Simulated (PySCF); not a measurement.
# C2H3IO (acetyl iodide) at 6 levels

Aim: a comparison of 6 runs (HF/STO-3G, HF/3-21G, TPSS/STO-3G, TPSS/def2-TZVP, MP2/def2-TZVP, CCSD(T)/6-311G**) of C2H3IO (acetyl iodide). Input form: a Python script.

Program for the calculation: PySCF 2.14.0.

### Step 1. Starting point

C2H3IO: 7 atoms, total charge 0, spin state singlet. SMILES: `CC(=O)I`. Geometry: relaxed at PBE0-D4/def2-TZVP.

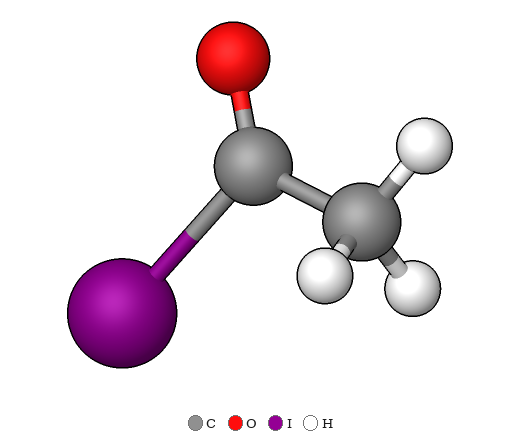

Viewed from a chosen angle; carbon grey, oxygen red, iodine purple, hydrogen white.

### Step 2. Energy and forces at HF/STO-3G (run 1)

Contents of start.xyz:

```xyz
7
C2H3IO
C      0.277370     0.648510     0.166290
C     -0.028820    -0.802950     0.010000
O      0.563400    -1.718600     0.448230
I     -1.828630    -1.133420    -1.209190
H      1.171460     0.766400     0.779250
H      0.422220     1.091970    -0.820090
H     -0.576990     1.148110     0.625510
```

Contents of input.py:

```python
from pyscf import gto, scf

mol = gto.M(
    atom='start.xyz',
    charge=0,
    max_memory=1860,
    basis='sto-3g',
    spin=0,
    verbose=4,
)

mf = scf.RHF(mol)
mf.conv_tol = 1e-10
mf.kernel()
if not mf.converged:
    mf = mf.newton().run(mf.mo_coeff, mf.mo_occ)

etot = mf.e_tot
print('E = %.10f Eh' % etot)
grad = mf.nuc_grad_method().kernel()
dip = mf.dip_moment()
pop, q = mf.mulliken_pop()
```

Command:

```
OMP_NUM_THREADS=1 python input.py
```

The program printed:

```text
PySCF version 2.14.0

[... 63 lines left out ...]
converged SCF energy = -7001.07198162831
[... 14 lines left out ...]
Dipole moment(X, Y, Z, Debye):  1.22619,  2.09125,  0.76158
[... 14 lines left out ...]
pop of  2 O 2py           1.54916
pop of  2 O 2pz           1.30642
pop of  3 I 1s            2.00000
pop of  3 I 2s            1.99996
pop of  3 I 3s            1.99979
pop of  3 I 4s            2.00049
pop of  3 I 5s            1.93713
pop of  3 I 2px           2.00004
pop of  3 I 2py           2.00000
pop of  3 I 2pz           2.00002
pop of  3 I 3px           1.99915
pop of  3 I 3py           1.99996
pop of  3 I 3pz           1.99958
pop of  3 I 4px           1.99862
pop of  3 I 4py           1.99995
pop of  3 I 4pz           1.99933
pop of  3 I 5px           1.43654
pop of  3 I 5py           1.97834
pop of  3 I 5pz           1.72585
pop of  3 I 3dxy          1.99999
pop of  3 I 3dyz          2.00000
pop of  3 I 3dz^2         2.00000
pop of  3 I 3dxz          1.99996
pop of  3 I 3dx2-y2       1.99998
pop of  3 I 4dxy          1.99987
pop of  3 I 4dyz          1.99994
pop of  3 I 4dz^2         1.99994
pop of  3 I 4dxz          1.99896
pop of  3 I 4dx2-y2       1.99944
pop of  4 H 1s            0.90872
pop of  5 H 1s            0.90528
pop of  6 H 1s            0.90527
 ** Mulliken atomic charges  **
charge of    0C =     -0.20024
charge of    1C =      0.18257
charge of    2O =     -0.19023
charge of    3I =     -0.07284
charge of    4H =      0.09128
charge of    5H =      0.09472
charge of    6H =      0.09473
```

Wall time 7.8 s (1 thread of Intel Xeon at 2.50GHz (Skylake/Cascade Lake), shared host); peak memory 0.12 GiB.

### Step 3. Energy and forces at HF/3-21G (run 2)

Contents of run.py:

```python
# acetyl iodide
from pyscf import gto, scf

mol = gto.M(
    atom='''
C        0.277370       0.648510       0.166290
C       -0.028820      -0.802950       0.010000
O        0.563400      -1.718600       0.448230
I       -1.828630      -1.133420      -1.209190
H        1.171460       0.766400       0.779250
H        0.422220       1.091970      -0.820090
H       -0.576990       1.148110       0.625510
''',
    basis='3-21g',
    max_memory=1860,
    charge=0,
    verbose=4,
)

mf = scf.RHF(mol)
mf.conv_tol = 1e-10
mf.kernel()
if not mf.converged:
    mf = mf.newton().run(mf.mo_coeff, mf.mo_occ)

energy = mf.e_tot
print('E = %.10f Eh' % energy)
grad = mf.nuc_grad_method().kernel()
dip = mf.dip_moment()
pop, q = mf.mulliken_pop()
```

Command:

```
OMP_NUM_THREADS=1 python run.py
```

The program printed:

```text
PySCF version 2.14.0

[... 65 lines left out ...]
converged SCF energy = -7038.78719027905
[... 14 lines left out ...]
Dipole moment(X, Y, Z, Debye):  0.65640,  3.08821,  0.33491
[... 33 lines left out ...]
pop of  3 I 6s            0.99290
pop of  3 I 2px           1.99925
pop of  3 I 2py           1.99937
pop of  3 I 2pz           1.99932
pop of  3 I 3px           1.99882
pop of  3 I 3py           1.99906
pop of  3 I 3pz           1.99894
pop of  3 I 4px           1.98560
pop of  3 I 4py           1.98999
pop of  3 I 4pz           1.98783
pop of  3 I 5px           0.77337
pop of  3 I 5py           0.96691
pop of  3 I 5pz           0.86824
pop of  3 I 6px           0.58228
pop of  3 I 6py           1.00599
pop of  3 I 6pz           0.81960
pop of  3 I 3dxy          1.99986
pop of  3 I 3dyz          1.99993
pop of  3 I 3dz^2         1.99996
pop of  3 I 3dxz          1.99957
pop of  3 I 3dx2-y2       1.99976
pop of  3 I 4dxy          1.99938
pop of  3 I 4dyz          1.99971
pop of  3 I 4dz^2         1.99974
pop of  3 I 4dxz          1.99859
pop of  3 I 4dx2-y2       1.99913
pop of  4 H 1s            0.45859
pop of  4 H 2s            0.27617
pop of  5 H 1s            0.45696
pop of  5 H 2s            0.27734
pop of  6 H 1s            0.45706
pop of  6 H 2s            0.27740
 ** Mulliken atomic charges  **
charge of    0C =     -0.68896
charge of    1C =      0.27072
charge of    2O =     -0.47003
charge of    3I =      0.09178
charge of    4H =      0.26524
charge of    5H =      0.26570
charge of    6H =      0.26554
```

Run time: 8.1 s. Hardware: 1 thread of Intel Xeon at 2.50GHz (Skylake/Cascade Lake), shared host; peak memory 0.13 GiB.

Run 3 isn't shown in full; the table further down has it.

### Step 4. Energy and gradient at TPSS/def2-TZVP (core potential) (run 4)

Contents of job.py:

```python
# acetyl iodide
from pyscf import gto, dft

system = gto.M(
    atom=[
    ('C', (0.277370, 0.648510, 0.166290)),
    ('C', (-0.028820, -0.802950, 0.010000)),
    ('O', (0.563400, -1.718600, 0.448230)),
    ('I', (-1.828630, -1.133420, -1.209190)),
    ('H', (1.171460, 0.766400, 0.779250)),
    ('H', (0.422220, 1.091970, -0.820090)),
    ('H', (-0.576990, 1.148110, 0.625510)),
],
    ecp={'I': 'def2-svp'},
    basis='def2-tzvp',
    verbose=4,
    max_memory=1860,
)

myscf = dft.RKS(system, xc='tpss')
myscf.conv_tol = 1e-10
myscf.grids.level = 5
myscf.kernel()
if not myscf.converged:
    myscf = myscf.newton().run(myscf.mo_coeff, myscf.mo_occ)

etot = myscf.e_tot
print('Final energy', etot)
grad = myscf.nuc_grad_method().kernel()
dip = myscf.dip_moment()
pop, q = myscf.mulliken_pop()
```

Command:

```
OMP_NUM_THREADS=1 python job.py
```

The program printed:

```text
PySCF version 2.14.0

[... 86 lines left out ...]
converged SCF energy = -450.931559287234
Final energy -450.93155928723354
[... 14 lines left out ...]
Dipole moment(X, Y, Z, Debye):  0.77807,  2.57329,  0.43724
[... 130 lines left out ...]
pop of  3 I 4f-3          0.00086
pop of  3 I 4f-2          0.00105
pop of  3 I 4f-1          0.00014
pop of  3 I 4f+0          0.00098
pop of  3 I 4f+1          0.00162
pop of  3 I 4f+2          0.00256
pop of  3 I 4f+3          0.00127
pop of  3 I 5f-3          0.00002
pop of  3 I 5f-2          0.00003
pop of  3 I 5f-1          0.00000
pop of  3 I 5f+0          0.00003
pop of  3 I 5f+1          0.00004
pop of  3 I 5f+2          0.00009
pop of  3 I 5f+3          0.00004
pop of  4 H 1s            0.27507
pop of  4 H 2s            0.46675
pop of  4 H 3s            0.10012
pop of  4 H 2px           0.00904
pop of  4 H 2py           0.00401
pop of  4 H 2pz           0.00653
pop of  5 H 1s            0.27256
pop of  5 H 2s            0.46059
pop of  5 H 3s            0.09008
pop of  5 H 2px           0.00459
pop of  5 H 2py           0.00573
pop of  5 H 2pz           0.00964
pop of  6 H 1s            0.27261
pop of  6 H 2s            0.46054
pop of  6 H 3s            0.09001
pop of  6 H 2px           0.00827
pop of  6 H 2py           0.00605
pop of  6 H 2pz           0.00565
 ** Mulliken atomic charges  **
charge of    0C =     -0.29532
charge of    1C =      0.14562
charge of    2O =     -0.14510
charge of    3I =     -0.15737
charge of    4H =      0.13848
charge of    5H =      0.15681
charge of    6H =      0.15689
```

Run time: 4.4 min. Hardware: 1 thread of Intel Xeon at 2.50GHz (Skylake/Cascade Lake), shared host; peak memory 2 GiB.

Run 5 isn't shown in full; the table further down has it.

### Step 5. A single-point energy at CCSD(T)/6-311G(d,p) (run 6)

Contents of job.py:

```python
from pyscf import gto, cc

system = gto.M(
    atom='''
C        0.277370       0.648510       0.166290
C       -0.028820      -0.802950       0.010000
O        0.563400      -1.718600       0.448230
I       -1.828630      -1.133420      -1.209190
H        1.171460       0.766400       0.779250
H        0.422220       1.091970      -0.820090
H       -0.576990       1.148110       0.625510
''',
    basis='6-311g**',
    verbose=4,
    max_memory=1860,
)

calc0 = system.RHF()
calc0.conv_tol = 1e-10
calc0.kernel()
if not calc0.converged:
    calc0 = calc0.newton().run(calc0.mo_coeff, calc0.mo_occ)

mycc = cc.CCSD(calc0, frozen=21)
mycc.kernel()
e_t = mycc.ccsd_t()
etot = mycc.e_tot + e_t
print('E = %.10f Eh' % etot)
dip = calc0.dip_moment()
pop, q = calc0.mulliken_pop()
```

Command:

```
OMP_NUM_THREADS=1 python job.py
```

The program printed:

```text
PySCF version 2.14.0

[... 67 lines left out ...]
converged SCF energy = -7069.19540017227
[... 12 lines left out ...]
Init t2, MP2 energy = -7069.88768561969  E_corr(MP2) -0.69228544741866
[... 12 lines left out ...]
CCSD converged
[... 3 lines left out ...]
Dipole moment(X, Y, Z, Debye):  0.58617,  2.98419,  0.29129
[... 103 lines left out ...]
pop of  3 I 5dyz          0.97669
pop of  3 I 5dz^2         0.97615
pop of  3 I 5dxz          0.97680
pop of  3 I 5dx2-y2       0.97675
pop of  3 I 6dxy          0.96919
pop of  3 I 6dyz          0.96871
pop of  3 I 6dz^2         0.96930
pop of  3 I 6dxz          0.96915
pop of  3 I 6dx2-y2       0.96892
pop of  3 I 7dxy          0.04453
pop of  3 I 7dyz          0.04301
pop of  3 I 7dz^2         0.04350
pop of  3 I 7dxz          0.06031
pop of  3 I 7dx2-y2       0.05304
pop of  4 H 1s            0.26234
pop of  4 H 2s            0.49919
pop of  4 H 3s            0.07714
pop of  4 H 2px           0.01297
pop of  4 H 2py           0.00356
pop of  4 H 2pz           0.00822
pop of  5 H 1s            0.26033
pop of  5 H 2s            0.50183
pop of  5 H 3s            0.06713
pop of  5 H 2px           0.00438
pop of  5 H 2py           0.00673
pop of  5 H 2pz           0.01452
pop of  6 H 1s            0.26039
pop of  6 H 2s            0.50184
pop of  6 H 3s            0.06710
pop of  6 H 2px           0.01176
pop of  6 H 2py           0.00734
pop of  6 H 2pz           0.00652
 ** Mulliken atomic charges  **
charge of    0C =     -0.22524
charge of    1C =      0.18949
charge of    2O =     -0.31616
charge of    3I =     -0.07480
charge of    4H =      0.13657
charge of    5H =      0.14508
charge of    6H =      0.14506
```

Wall time 4.4 min (1 thread of Intel Xeon at 2.50GHz (Skylake/Cascade Lake), shared host); peak memory 2.1 GiB.

### Step 6. All runs side by side

| run | level | integration grid | core potential | energy (Eh) | dipole moment (D) of the reference | HOMO energy (eV) | LUMO energy (eV) | wall time |
| --- | --- | --- | --- | --- | --- | --- | --- | --- |
| 1 | HF/STO-3G | – | – | -7001.071982 | 2.54 | -7.49 | 7.15 | 7.8 s |
| 2 | HF/3-21G | – | – | -7038.787190 | 3.17 | -10.01 | 2.78 | 8.1 s |
| 3 | TPSS/STO-3G | 5 | – | -7003.821735 | 2.47 | -3.70 | 0.62 | 35 s |
| 4 | TPSS/def2-TZVP (core potential) | 5 | def2-svp | -450.931559 | 2.72 | -6.42 | -2.21 | 4.4 min |
| 5 | MP2/def2-TZVP (core potential) | – | def2-svp | -450.117820 | 2.98 | -10.21 | 2.31 | 3.9 min |
| 6 | CCSD(T)/6-311G** | – | – | -7069.929820 | 3.06 | -10.21 | 2.35 | 4.4 min |

### Step 7. Results

```
                                           quantity           value
                                run 6: total energy  -7069.92982 Eh
        run 6: dipole moment (Hartree–Fock density)          3.06 D
         run 6: HOMO energy (Hartree–Fock orbitals)       -10.21 eV
         run 6: LUMO energy (Hartree–Fock orbitals)         2.35 eV
       run 6: HOMO–LUMO gap (Hartree–Fock orbitals)        12.56 eV
run 6: correlation energy (21 core orbitals frozen)      -734.4 mEh
                              run 6: (T) correction      -25.63 mEh
                               run 6: T1 diagnostic           0.013
```

What this shows: Over runs 1, 2, 3, 4 the dipole moment (its size) runs from 2.47 D (TPSS/STO-3G) to 3.17 D (HF/3-21G). The two ends differ in method and basis. Over runs 1, 2, 3, 4 the HOMO–LUMO gap runs from 4.21 eV (TPSS/def2-TZVP) to 14.64 eV (HF/STO-3G). The two ends differ in method and basis and core potential. Some runs of one species differ in core potentials or relativity; totals across that change don't compare. In runs 1, 3 the basis is minimal, so the values are rough. In runs 1, 2, 3, 6 relativity is left out where basis or elements ask for it. All runs together took 14 min, the longest 4.4 min.
